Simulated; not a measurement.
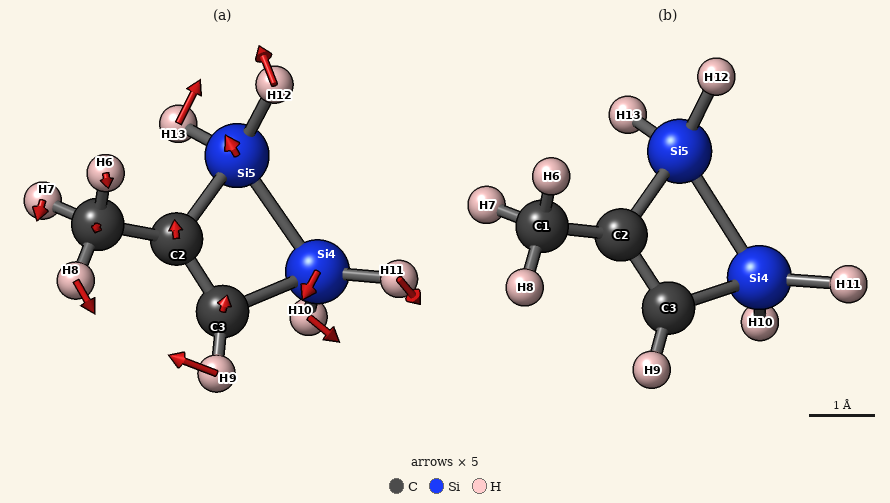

The structure of C₃H₈Si₂ (coarse preliminary run) before (left) and after (right) a relaxation, at one scale. The red arrows give the displacements, magnified 5 times.

The picture is a ball-and-stick view, seen at a tilt.

The start comes from a force field.

Computed with RKS PBE-D4/def2-SVP.

Input
```yaml
crystal:
  periodic: [false, false, false]
  atoms:
    - {symbol: C, position_ang: [-1.819000, 0.501900, 0.770900]}
    - {symbol: C, position_ang: [-0.512200, 0.011800, 0.183400]}
    - {symbol: C, position_ang: [-0.131500, -1.243000, -0.154400]}
    - {symbol: Si, position_ang: [1.756700, -0.986800, -0.767400]}
    - {symbol: Si, position_ang: [1.058100, 1.063200, -0.265200]}
    - {symbol: H, position_ang: [-1.703200, 1.053400, 1.721500]}
    - {symbol: H, position_ang: [-2.287600, 1.267900, 0.070100]}
    - {symbol: H, position_ang: [-2.531400, -0.262200, 0.897900]}
    - {symbol: H, position_ang: [-0.634100, -2.173900, -0.029900]}
    - {symbol: H, position_ang: [1.813000, -1.348800, -2.181500]}
    - {symbol: H, position_ang: [2.660100, -1.670900, 0.145100]}
    - {symbol: H, position_ang: [1.640600, 1.706100, 0.995800]}
    - {symbol: H, position_ang: [0.711000, 2.046700, -1.371400]}
basis:
  gaussian: {orbitals: def2-SVP}
hamiltonian: {xc: pbe, dispersion: d4}
relax: {f_tol: 0.03, max_steps: 200}
```

Run as
```bash
dft run in.yaml --threads 4 --pin off --events-out ev --progress --plain --max-ram 10444MiB
```

What changed between the two?

The atom that moves furthest after the best rigid fit is H9 (0.18 Å). Largest moves by element: H 0.18 Å, Si 0.11 Å, C 0.06 Å. Among the contacts that change: Si4–Si5 2.223 → 2.346 Å, C3–Si4 2.002 → 1.895 Å, C1–H8 1.052 → 1.110 Å, Si4–H11 1.455 → 1.508 Å. Bond angles that change, for instance: H10–Si4–H11 117.8° → 107.8°, C3–Si4–H10 107.5° → 115.8°, C2–C3–H9 130.4° → 122.4°. After 4 accepted moves (6 points after the start) the energy has fallen by 11.9 kcal/mol. The largest force component goes from 2.6 to 0.02 eV/Å. The line search rejected the trial steps at points 2, 4 of the run, counted from 0. Cost: 11 s on 4 threads of Arm Neoverse V1, on a shared host.
